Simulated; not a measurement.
# Sn3GeO8: the cell at several levels of theory, part 3 of 3

The system is Sn3GeO8 built on the rutile host prototype, a generated structure that needn't be the ground state.

Plane waves.

**4. Relaxing with PBEsol**

The cell of step 2 is the starting point.

input.yaml

```yaml
crystal:
  lattice:
    - [3.3602076385, -3.3454394977, 0.0]
    - [3.3602076385, 3.3454394977, 0.0]
    - [0.0, 0.0, 6.31921285]
  atoms:
    - { symbol: Sn, position: [0.5, 0.5, 0.2564990541] }
    - { symbol: Sn, position: [0.0, 0.0, 0.0] }
    - { symbol: O, position: [0.1872395768, 0.1872395768, 0.265970319] }
    - { symbol: O, position: [0.8127604232, 0.8127604232, 0.265970319] }
    - { symbol: O, position: [0.6923553056, 0.3076446944, 0.0] }
    - { symbol: O, position: [0.3076446944, 0.6923553056, 0.0] }
    - { symbol: Sn, position: [0.5, 0.5, 0.7435009459] }
    - { symbol: Ge, position: [0.0, 0.0, 0.5] }
    - { symbol: O, position: [0.1872395768, 0.1872395768, 0.734029681] }
    - { symbol: O, position: [0.8127604232, 0.8127604232, 0.734029681] }
    - { symbol: O, position: [0.7072574167, 0.2927425833, 0.5] }
    - { symbol: O, position: [0.2927425833, 0.7072574167, 0.5] }
kpoints:
  mp_grid: { grid: [6, 6, 4] }
hamiltonian:
  xc: pbesol
scf:
  occupations: { method: fermi_dirac, width: 0.02 }
relax:
  f_tol: 0.005
  cell: {}
```

Log:

```text
Engine: dft, x86_64-unknown-linux-gnu
Pseudopotentials: kind: paw
Pseudopotential: Sn, paw, valence charge 14, recommended cutoff 420 eV (normal), Sn.paw
Pseudopotential: O, paw, valence charge 6, recommended cutoff 420 eV (normal), O.paw
Pseudopotential: Ge, paw, valence charge 14, recommended cutoff 420 eV (normal), Ge.paw
Functional definition: PBEsol
  exchange = pbesol_x
  correlation = pbesol_c
Crystal: 12 atoms, lattice volume = 142.073 Å³
Basis set: ecut = 420 eV, 2773 PW (Γ), exchange–correlation on 64×64×90 points (8 copies of the dense FFT grid, shifted against one another)
Bands: 64, of which v1, the nominal top of the filled ones, is band 52 counted from 1 (51 counted from 0)
Symmetry: 8 space group operations
Space group: Cmmm (ITA 65), of the structure as read, at distance tolerance 5.2e-5 Å
k-points: 39 of 144
Non-local potential: Sn, projectors of the file, l = 0: 2, l = 1: 2, l = 2: 2, l = 3: 2
Non-local potential: O, projectors of the file, l = 0: 2, l = 1: 2, l = 2: 1
Non-local potential: Ge, projectors of the file, l = 0: 2, l = 1: 2, l = 2: 3, l = 3: 1
PAW form: soft (Blöchl's): semilocal exchange-correlation on the pseudo side does not see the compensation charge
PAW frozen core: Sn, regenerated for the run's functional, and the local potential with it (the file was generated under x = pbe(κ = 0.804, μ = 0.2195149727645171), c = pbe(β = 0.06672455060314922))
PAW frozen core: O, regenerated for the run's functional, and the local potential with it (the file was generated under x = pbe(κ = 0.804, μ = 0.2195149727645171), c = pbe(β = 0.06672455060314922))
PAW frozen core: Ge, regenerated for the run's functional, and the local potential with it (the file was generated under x = pbe(κ = 0.804, μ = 0.2195149727645171), c = pbe(β = 0.06672455060314922))
PAW one-centre angular grid: Sn, 590 points (default); XC on 64 Gauss nodes
PAW one-centre angular grid: O, 110 points (default); XC on 64 Gauss nodes
PAW one-centre angular grid: Ge, 590 points (default); XC on 64 Gauss nodes
Initial density: superposition of atomic densities (neutral atoms: chi_scale 0, normalization atom), corrected by the library's trained network
Initial wavefunctions: pseudopotential atomic-orbital guess
Functional: x = pbesol(κ = 0.804, μ = 0.12345679012345678), c = pbesol(β = 0.046)
SCF iter   1: F=—  HF=-26589.582656 eV  |F-HF|=—  |Δ(HF+E_count)|=         —  Δρ=1.63e-2  dr2=3.00e-1  ethr=1.77e-3  ⟨swp⟩=6.9  Hψ=10910  notcnv=0  defer=5
preconditioner: auto → Resta (q_TF=auto, 2.590 Å⁻¹)  ε∞=3.6  [insulator: Δε(μ)=0.409 eV  Ē_g=19.713 eV  σ=0.020 eV  W_gap=1.00  n_scr=36 (ndim 8)  ℏωp=31.8 eV  f_vac=0.033  D(μ)=0.00/eV (n_scr^D=0)  ε∞_Penn≈3.6]
SCF iter   2: F=—  HF=-26589.496977 eV  |F-HF|=—  |Δ(HF+E_count)|=   8.57e-2  Δρ=2.54e-3  dr2=4.55e-3  ethr=2.89e-4  ⟨swp⟩=2.1  Hψ=3867  notcnv=0  defer=292
SCF iter   3: F=—  HF=-26589.496490 eV  |F-HF|=—  |Δ(HF+E_count)|=   4.88e-4  Δρ=1.16e-3  dr2=1.34e-3  ethr=4.37e-6  ⟨swp⟩=2.0  Hψ=4408  notcnv=0  defer=292
SCF iter   4: F=—  HF=-26589.496749 eV  |F-HF|=—  |Δ(HF+E_count)|=   2.59e-4  Δρ=4.80e-4  dr2=2.71e-4  ethr=1.29e-6  ⟨swp⟩=3.0  Hψ=4149  notcnv=0  defer=292
SCF iter   5: F=—  HF=-26589.496300 eV  |F-HF|=—  |Δ(HF+E_count)|=   4.49e-4  Δρ=1.52e-4  dr2=3.42e-5  ethr=2.60e-7  ⟨swp⟩=2.0  Hψ=4232  notcnv=0  defer=292
SCF iter   6: F=—  HF=-26589.496660 eV  |F-HF|=—  |Δ(HF+E_count)|=   3.61e-4  Δρ=5.70e-5  dr2=4.16e-6  ethr=3.29e-8  ⟨swp⟩=2.2  Hψ=3432  notcnv=0  defer=292
SCF iter   7: F=—  HF=-26589.496662 eV  |F-HF|=—  |Δ(HF+E_count)|=   1.19e-6  Δρ=2.10e-5  dr2=5.50e-7  ethr=4.00e-9  ⟨swp⟩=2.0  Hψ=4232  notcnv=0  defer=292
SCF iter   8: F=-26589.496662 eV  HF=-26589.496662 eV  |F-HF|=8.47e-9  |Δ(HF+E_count)|=   4.35e-7  Δρ=4.94e-6  dr2=3.65e-8  ethr=9.62e-11  ⟨swp⟩=5.0  Hψ=8423  notcnv=0
SCF 1 converged in 8 iterations: F = -26589.496662 eV  dr2 = 3.65e-8
relax step   1: F+E_penalty+E_count = -26589.49666206 eV  Δ(F+E_penalty+E_count) = +0.000e0 eV  max|allowed force component| = 7.213e-2 eV/Å  Δτ_max = 0.0000 Å  P = -6.094 GPa  Ω = 142.073 Å³  (8 SCF iters, dr2 threshold 1.00e-7 eV, accepted)
Crystal: 12 atoms, lattice volume = 138.165 Å³
Basis set: ecut = 420 eV, 2709 PW (Γ), exchange–correlation on 64×64×90 points (8 copies of the dense FFT grid, shifted against one another)
Initial density: handed on by an earlier stage of this run
Initial wavefunctions: those handed on with the density
iter 1 solved again at ethr=2.87e-5 eV; its pass at ethr=3.10e-3 eV (dr2=2.98e-2 eV) is discarded
SCF iter   1: F=—  HF=-26589.606942 eV  |F-HF|=—  |Δ(HF+E_count)|=         —  Δρ=5.13e-3  dr2=2.90e-2  ethr=2.87e-5  ⟨swp⟩=3.8  Hψ=10890  notcnv=0
preconditioner: auto → Resta (q_TF=auto, 2.602 Å⁻¹)  ε∞=3.6  [insulator: Δε(μ)=0.872 eV  Ē_g=20.029 eV  σ=0.020 eV  W_gap=1.00  n_scr=36 (ndim 8)  ℏωp=32.2 eV  f_vac=0.017  D(μ)=0.00/eV (n_scr^D=0)  ε∞_Penn≈3.6]
SCF iter   2: F=—  HF=-26589.598968 eV  |F-HF|=—  |Δ(HF+E_count)|=   7.97e-3  Δρ=1.50e-3  dr2=2.43e-3  ethr=2.79e-5  ⟨swp⟩=2.5  Hψ=3889  notcnv=0  defer=2
SCF iter   3: F=—  HF=-26589.598811 eV  |F-HF|=—  |Δ(HF+E_count)|=   1.58e-4  Δρ=7.05e-4  dr2=6.74e-4  ethr=2.33e-6  ⟨swp⟩=3.1  Hψ=4053  notcnv=0  defer=1
SCF iter   4: F=—  HF=-26589.598617 eV  |F-HF|=—  |Δ(HF+E_count)|=   1.93e-4  Δρ=1.77e-4  dr2=4.94e-5  ethr=6.48e-7  ⟨swp⟩=3.0  Hψ=4656  notcnv=0
SCF iter   5: F=—  HF=-26589.598621 eV  |F-HF|=—  |Δ(HF+E_count)|=   4.01e-6  Δρ=1.03e-4  dr2=1.21e-5  ethr=4.75e-8  ⟨swp⟩=2.0  Hψ=4524  notcnv=0
SCF iter   6: F=—  HF=-26589.598621 eV  |F-HF|=—  |Δ(HF+E_count)|=   1.81e-7  Δρ=3.97e-5  dr2=1.69e-6  ethr=1.16e-8  ⟨swp⟩=2.0  Hψ=4516  notcnv=0
SCF iter   7: F=-26589.598622 eV  HF=-26589.598622 eV  |F-HF|=8.03e-8  |Δ(HF+E_count)|=   6.26e-7  Δρ=1.20e-5  dr2=1.79e-7  ethr=1.15e-9  ⟨swp⟩=4.6  Hψ=7678  notcnv=0
SCF 2 converged in 7 iterations: F = -26589.598622 eV  dr2 = 1.79e-7
relax step   2: F+E_penalty+E_count = -26589.59862183 eV  Δ(F+E_penalty+E_count) = -1.020e-1 eV  max|allowed force component| = 2.133e-1 eV/Å  Δτ_max = 0.0045 Å  P = -0.579 GPa  Ω = 138.165 Å³  energy of the carried Pulay correction = +2.149e-2 eV  (7 SCF iters, dr2 threshold 1.20e-6 eV, accepted)
Crystal: 12 atoms, lattice volume = 137.705 Å³
Basis set: ecut = 420 eV, 2701 PW (Γ), exchange–correlation on 64×64×90 points (8 copies of the dense FFT grid, shifted against one another)
iter 1 solved again at ethr=9.70e-7 eV; its pass at ethr=3.10e-3 eV (dr2=1.01e-3 eV) is discarded
SCF iter   1: F=—  HF=-26589.605461 eV  |F-HF|=—  |Δ(HF+E_count)|=         —  Δρ=1.19e-3  dr2=1.02e-3  ethr=9.70e-7  ⟨swp⟩=3.5  Hψ=9598  notcnv=0
preconditioner: auto → Resta (q_TF=auto, 2.604 Å⁻¹)  ε∞=3.6  [insulator: Δε(μ)=0.885 eV  Ē_g=20.038 eV  σ=0.020 eV  W_gap=1.00  n_scr=36 (ndim 8)  ℏωp=32.3 eV  f_vac=0.021  D(μ)=0.00/eV (n_scr^D=0)  ε∞_Penn≈3.6]
SCF iter   2: F=—  HF=-26589.605062 eV  |F-HF|=—  |Δ(HF+E_count)|=   3.99e-4  Δρ=5.17e-4  dr2=1.31e-4  ethr=9.70e-7  ⟨swp⟩=2.4  Hψ=3791  notcnv=0
SCF iter   3: F=—  HF=-26589.605052 eV  |F-HF|=—  |Δ(HF+E_count)|=   1.01e-5  Δρ=2.00e-4  dr2=2.51e-5  ethr=1.26e-7  ⟨swp⟩=2.5  Hψ=4265  notcnv=0
SCF iter   4: F=—  HF=-26589.605051 eV  |F-HF|=—  |Δ(HF+E_count)|=   7.90e-7  Δρ=6.03e-5  dr2=4.19e-6  ethr=2.42e-8  ⟨swp⟩=2.1  Hψ=3399  notcnv=0
SCF iter   5: F=-26589.605051 eV  HF=-26589.605051 eV  |F-HF|=3.50e-8  |Δ(HF+E_count)|=   4.12e-7  Δρ=1.94e-5  dr2=4.45e-7  ethr=1.15e-9  ⟨swp⟩=5.0  Hψ=8370  notcnv=0
SCF 3 converged in 5 iterations: F = -26589.605051 eV  dr2 = 4.45e-7
relax step   3: F+E_penalty+E_count = -26589.60505058 eV  Δ(F+E_penalty+E_count) = -6.429e-3 eV  max|allowed force component| = 3.900e-2 eV/Å  Δτ_max = 0.0084 Å  P = +0.032 GPa  Ω = 137.705 Å³  energy of the carried Pulay correction = +2.406e-2 eV  (5 SCF iters, dr2 threshold 1.20e-6 eV, accepted)
[... 8 lines left out ...]
relax step   4: F+E_penalty+E_count = -26589.60560325 eV  Δ(F+E_penalty+E_count) = -5.527e-4 eV  max|allowed force component| = 2.232e-2 eV/Å  Δτ_max = 0.0015 Å  P = +0.043 GPa  Ω = 137.655 Å³  energy of the carried Pulay correction = +2.434e-2 eV  (4 SCF iters, dr2 threshold 2.51e-7 eV, accepted)
[... 9 lines left out ...]
relax step   5: F+E_penalty+E_count = -26589.60564373 eV  Δ(F+E_penalty+E_count) = -4.048e-5 eV  max|allowed force component| = 8.430e-3 eV/Å  Δτ_max = 0.0013 Å  P = -0.000 GPa  Ω = 137.657 Å³  energy of the carried Pulay correction = +2.433e-2 eV  (5 SCF iters, dr2 threshold 3.11e-8 eV, accepted)
[... 9 lines left out ...]
relax step   6: F+E_penalty+E_count = -26589.60563433 eV  Δ(F+E_penalty+E_count) = +9.403e-6 eV  max|allowed force component| = 9.736e-4 eV/Å  Δτ_max = 0.0005 Å  P = -0.000 GPa  Ω = 137.662 Å³  energy of the carried Pulay correction = +2.430e-2 eV  (5 SCF iters, dr2 threshold 8.86e-9 eV, accepted)
[... 10 lines left out ...]
relax step   7: F+E_penalty+E_count = -26589.58408921 eV  Δ(F+E_penalty+E_count) = +2.155e-2 eV  max|allowed force component| = 7.882e-4 eV/Å  Δτ_max = 0.0000 Å  P = -0.243 GPa  Ω = 137.662 Å³  stress off target by 2.48e-1 GPa  SCF on the basis re-selected at this cell (its energy is not comparable with the rows above)  (6 SCF iters)
[... 10 lines left out ...]
relax step   8: F+E_penalty+E_count = -26589.58514036 eV  Δ(F+E_penalty+E_count) = -1.051e-3 eV  max|allowed force component| = 3.099e-4 eV/Å  Δτ_max = 0.0003 Å  P = -0.006 GPa  Ω = 137.498 Å³  energy of the carried Pulay correction = +9.241e-4 eV  (4 SCF iters, dr2 threshold 1.54e-7 eV, accepted)
iter 1 solved again at ethr=6.40e-8 eV; its pass at ethr=3.10e-3 eV (dr2=6.66e-5 eV) is discarded
SCF iter   1: F=—  HF=-26589.583911 eV  |F-HF|=—  |Δ(HF+E_count)|=         —  Δρ=1.43e-5  dr2=1.06e-7  ethr=6.40e-8  ⟨swp⟩=3.5  Hψ=17550  notcnv=0
preconditioner: auto → Resta (q_TF=auto, 2.604 Å⁻¹)  ε∞=3.6  [insulator: Δε(μ)=0.885 eV  Ē_g=20.043 eV  σ=0.020 eV  W_gap=1.00  n_scr=36 (ndim 8)  ℏωp=32.3 eV  f_vac=0.020  D(μ)=0.00/eV (n_scr^D=0)  ε∞_Penn≈3.6]
SCF iter   2: F=—  HF=-26589.584260 eV  |F-HF|=—  |Δ(HF+E_count)|=   3.49e-4  Δρ=6.78e-6  dr2=4.10e-8  ethr=1.02e-10  ⟨swp⟩=3.0  Hψ=5223  notcnv=0
SCF iter   3: F=—  HF=-26589.584260 eV  |F-HF|=—  |Δ(HF+E_count)|=   1.51e-8  Δρ=3.48e-6  dr2=1.14e-8  ethr=3.94e-11  ⟨swp⟩=2.1  Hψ=3120  notcnv=0
SCF iter   4: F=—  HF=-26589.584260 eV  |F-HF|=—  |Δ(HF+E_count)|=   7.68e-9  Δρ=1.60e-6  dr2=3.09e-9  ethr=1.10e-11  ⟨swp⟩=2.0  Hψ=3349  notcnv=0
SCF iter   5: F=—  HF=-26589.584260 eV  |F-HF|=—  |Δ(HF+E_count)|=  3.27e-10  Δρ=5.64e-7  dr2=3.35e-10  ethr=2.97e-12  ⟨swp⟩=2.0  Hψ=4524  notcnv=0
SCF iter   6: F=-26589.584260 eV  HF=-26589.584260 eV  |F-HF|=1.09e-11  |Δ(HF+E_count)|=  8.37e-11  Δρ=1.48e-7  dr2=2.14e-11  ethr=1.00e-12  ⟨swp⟩=6.1  Hψ=8825  notcnv=0
SCF 9 converged in 6 iterations: F = -26589.584260 eV  dr2 = 2.14e-11
relax step   9: F+E_penalty+E_count = -26589.58425993 eV  Δ(F+E_penalty+E_count) = +8.804e-4 eV  max|allowed force component| = 3.174e-4 eV/Å  Δτ_max = 0.0000 Å  P = -0.011 GPa  Ω = 137.498 Å³  stress off target by 1.27e-2 GPa  SCF on the basis re-selected at this cell (its energy is not comparable with the rows above)  (6 SCF iters)
basis re-selected at this cell: Δ(F+E_penalty+E_count) = +8.804e-4 eV, ΔP = -0.005 GPa vs the last step (what re-selecting the basis moved, of the pressure what is left beyond the Pulay correction that the steps carried, after the strain that the cell walked since its last selection, with what the two solves' SCF thresholds leave and, on support functions, any second-order correction that the steps lacked; it is no measure of the basis error at this ecutwfc). This SCF's stress stands 1.27e-2 GPa from its target on what of the cell is left free (relax.cell.stress_tol is 5.00e-2 GPa) and its largest allowed force component is 3.17e-4 eV/Å (relax.f_tol is 5.00e-3 eV/Å): within both
SCF converged after 6 iterations
Free energy (F): -26589.584260 eV
Harris-Foulkes:  -26589.584260 eV  (|F-HF|=1.09e-11)
Internal energy: -26589.584260 eV  (E = F + TS)
E sigma→0 (E₀):  -26589.584260 eV
Fermi energy:    9.845142 eV
--- Per-component energies (eV) ---
  E_band       = -304.244920
  E_kinetic    = 2083.456929
  E_local      = -7171.388128  (includes V_loc(G=0)·N_el)
  E_nonlocal   = 732.455253
  E_hartree    = 3437.375347
  E_xc         = -1785.210043
  E_vxc        = -1093.481574  (∫ρ·V_xc dr)
  E_paw        = -15436.654861  (= ΣΔE_a)
  E_vpaw       = -1730.058314  (= ΣTr[D̂ρ^β])
  E_aug_tail   = 0.020228  (compensation charges beyond the density's cutoff)
  E_ewald      = -8451.693743
  E_core_change = 2.054759  (= ΣΔE_core)
  E_smearing   = -0.000000  (= −TS)
  E_closure    = -0.000000  (closes the sum)
  Σ components = -26589.584260   (vs F -26589.584260, Δ=0.00e0)
--- Forces (eV/Å), atoms counted from 1 ---
  atom   1  Sn     0.00000000     0.00000000    -0.00031742
  atom   2  Sn     0.00000000     0.00000000     0.00000000
  atom   3  O     -0.00000766     0.00000000    -0.00005385
  atom   4  O      0.00000766     0.00000000    -0.00005385
  atom   5  O      0.00000000     0.00010385     0.00000000
  atom   6  O      0.00000000    -0.00010385     0.00000000
  atom   7  Sn     0.00000000     0.00000000     0.00031742
  atom   8  Ge    -0.00000000     0.00000000     0.00000000
  atom   9  O     -0.00000766     0.00000000     0.00005385
  atom  10  O      0.00000766    -0.00000000     0.00005385
  atom  11  O      0.00000000    -0.00006415     0.00000000
  atom  12  O      0.00000000     0.00006415     0.00000000
  max |Σ_I F_I| component: 7.59e-19 eV/Å
--- Stress (GPa, compression-positive) ---
       -0.011230       0.000000       0.000000
        0.000000      -0.012701       0.000000
        0.000000       0.000000      -0.010010
  P = ⅓ Tr σ = -0.0113 GPa (-0.113 kbar)
--- Band table (eV; the first three rows and the last of 39) ---
  k-point 0: bands = ["-14.5822", "-14.5777", "-14.4044", "-14.3800", "-14.3764", "-11.7412", "-11.6697", "-11.1600", "-11.0952", "-11.0637", "-10.8365", "-10.7968", "-10.7717", "-10.6968", "-10.6955", "-10.6198", "-10.5944", "-10.5832", "-10.5701", "-10.5499", "-9.9064", "-8.1689", "-8.0164", "-7.9638", "-7.7296", "-6.5887", "-6.3714", "-6.2801", "0.4140", "1.5109", "1.9553", "4.5660", "4.6590", "4.8174", "5.2114", "5.2175", "5.2496", "5.3428", "5.9175", "6.2859", "6.6281", "7.0754", "7.2611", "7.3878", "7.7084", "7.8055", "7.8238", "7.9328", "8.1664", "8.5852", "8.6753", "9.4026", "10.2875", "14.7681", "15.0960", "15.2609", "15.4648", "15.8558", "18.4159", "19.2230", "19.7159", "19.9047", "19.9774", "20.0211"]
  k-point 1: bands = ["-14.5806", "-14.5757", "-14.4034", "-14.3800", "-14.3763", "-11.6995", "-11.5705", "-11.1787", "-11.1772", "-10.9639", "-10.9607", "-10.8245", "-10.7580", "-10.6960", "-10.6786", "-10.6262", "-10.6010", "-10.5957", "-10.5882", "-10.5827", "-9.8303", "-8.8853", "-7.6993", "-7.5684", "-7.3008", "-6.7548", "-6.5868", "-6.3756", "0.2780", "1.2265", "2.8535", "4.7503", "4.7546", "4.8515", "5.0700", "5.2008", "5.5478", "5.8144", "6.0268", "6.0272", "6.2245", "6.3249", "6.8946", "6.9937", "7.3198", "7.3669", "7.9988", "8.2215", "8.2275", "8.6421", "8.6875", "9.2786", "11.3111", "14.1939", "15.3830", "15.7586", "15.9973", "16.5117", "17.9823", "18.5210", "19.0536", "19.3771", "20.1817", "20.5604"]
  k-point 2: bands = ["-14.5790", "-14.5737", "-14.4025", "-14.3800", "-14.3763", "-11.6517", "-11.3180", "-11.2811", "-11.2316", "-11.1971", "-10.8789", "-10.7940", "-10.7151", "-10.7080", "-10.6952", "-10.6469", "-10.6287", "-10.6211", "-10.5969", "-10.5823", "-9.6465", "-9.3605", "-7.2543", "-7.1803", "-7.0739", "-7.0634", "-6.7726", "-6.6369", "0.1589", "1.1531", "4.3089", "4.3475", "4.5598", "4.9316", "5.1069", "5.2639", "5.6136", "5.8450", "6.2343", "6.2415", "6.2665", "6.2872", "6.3910", "6.4766", "6.5276", "6.5574", "8.1408", "8.4199", "8.5965", "8.6346", "8.6795", "9.0500", "12.8330", "12.9909", "15.7372", "16.2516", "16.7540", "17.6540", "17.9365", "17.9818", "18.0868", "18.1504", "20.4914", "20.8224"]
  k-point 38: bands = ["-14.5815", "-14.5750", "-14.4029", "-14.3786", "-14.3766", "-11.4825", "-11.3612", "-11.3319", "-11.3197", "-11.2947", "-11.2085", "-10.7582", "-10.7236", "-10.6887", "-10.6756", "-10.6497", "-10.6310", "-10.6231", "-10.5881", "-10.5845", "-8.2873", "-8.1136", "-7.9401", "-7.8093", "-7.3753", "-7.2912", "-7.1930", "-7.1830", "1.5465", "1.9529", "2.1121", "2.4722", "5.0320", "5.0862", "5.1726", "5.2783", "5.3620", "5.9067", "6.0018", "6.0904", "6.3087", "6.3935", "6.4625", "6.8981", "8.0761", "8.1543", "8.2138", "8.3796", "8.5477", "8.5568", "8.5892", "8.6225", "13.9219", "14.0622", "14.2173", "14.4293", "17.5021", "17.6813", "18.3594", "18.5806", "19.4624", "19.7998", "19.8571", "19.8783"]
--- Relaxed structure (7 steps of the walk, 7 accepted, 2 SCFs on fresh bases) ---
  F+E_penalty+E_count = -26589.58425993 eV   max|allowed force component| = 3.174e-4 eV/Å   (the final SCF, on the basis selected at the relaxed cell)
  cell:  # Å, volume = 137.4982 Å³
    - [3.3183999213132114, -3.3051402015083093, 0.0]
    - [3.3183999213132114, 3.3051402015083093, 0.0]
    - [0.0, 0.0, 6.268281664841292]
  atoms:
    - { symbol: Sn, position: [0.5, 0.5, 0.2566472636645003] }
    - { symbol: Sn, position: [2.730840248318065e-21, 2.730840248318065e-21, 2.1446543228985874e-20] }
    - { symbol: O, position: [0.18757175596212985, 0.18757175596212985, 0.266164858710903] }
    - { symbol: O, position: [0.8124282440378701, 0.8124282440378701, 0.266164858710903] }
    - { symbol: O, position: [0.6925339262229605, 0.3074660737770395, 2.1446543228985874e-20] }
    - { symbol: O, position: [0.3074660737770395, 0.6925339262229605, 2.1446543228985874e-20] }
    - { symbol: Sn, position: [0.5, 0.5, 0.7433527363354996] }
    - { symbol: Ge, position: [2.7308402483180657e-21, 2.7308402483180657e-21, 0.5] }
    - { symbol: O, position: [0.18757175596212985, 0.18757175596212985, 0.7338351412890969] }
    - { symbol: O, position: [0.8124282440378701, 0.8124282440378701, 0.7338351412890969] }
    - { symbol: O, position: [0.7081384326416041, 0.29186156735839586, 0.5] }
    - { symbol: O, position: [0.29186156735839586, 0.7081384326416041, 0.5] }
```

Wall time 54 s (1 × NVIDIA H100 80GB HBM3 with 2 threads of AMD EPYC 7R13 (Zen 3), shared host); peak host memory 1.2 GiB.

Step by step:

| step | energy change (meV/atom) | largest force (eV/Å) | pressure (GPa) | volume (Å³/atom) |
| --- | --- | --- | --- | --- |
| 1 | 0.0 | 0.0721 | -6.09 | 11.839 |
| 2 | -8.5 | 0.2133 | -0.58 | 11.514 |
| 3 | -9.0 | 0.0390 | 0.03 | 11.475 |
| 4 | -9.1 | 0.0223 | 0.04 | 11.471 |
| 5 | -9.1 | 0.0084 | 0.00 | 11.471 |
| 6 | -9.1 | 0.0010 | 0.00 | 11.472 |
| 7 | -7.3 | 0.0008 | -0.24 | 11.472 |
| 8 | -7.4 | 0.0003 | -0.01 | 11.458 |
| 9 | -7.3 | 0.0003 | -0.01 | 11.458 |

Steps 7, 9 solve the same cell on a plane-wave basis chosen anew, so the energy can jump there without a move.

The table lists every geometry solved, with passes on a fresh basis, whose energies don't compare exactly with the rows above.

|  | before | after | change |
| --- | --- | --- | --- |
| a (Å) | 6.691 | 6.610 | -1.20 % |
| b (Å) | 6.720 | 6.637 | -1.24 % |
| c (Å) | 6.319 | 6.268 | -0.81 % |
| volume (Å³/atom) | 11.839 | 11.458 | -3.22 % |
| shortest distance (Å) | 1.942 | 1.923 | -0.96 % |
| space group | Cmmm | Cmmm | same |

**5. Results**

What follows sums up all 3 parts.

| level | a (Å) | b (Å) | c (Å) | volume (Å³/atom) | space group | SCF geometries |
| --- | --- | --- | --- | --- | --- | --- |
| PBE | 6.691 | 6.720 | 6.319 | 11.839 | Cmmm | 9 |
| r2SCAN | 6.592 | 6.621 | 6.244 | 11.357 | Cmmm | 7 |
| PBEsol | 6.610 | 6.637 | 6.268 | 11.458 | Cmmm | 9 |

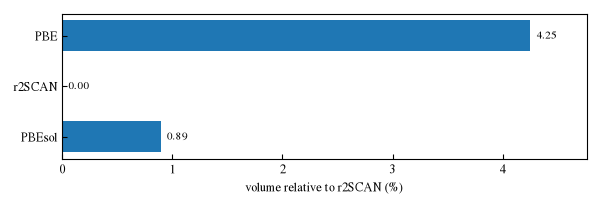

Relaxed volume of each level against r2SCAN.

In words: From the start to the first minimum the volume moved by +1.4 %. r2SCAN gives the smallest cell and PBE the largest; they differ by 4.3 % in volume, a mean of 1.4 % in length.
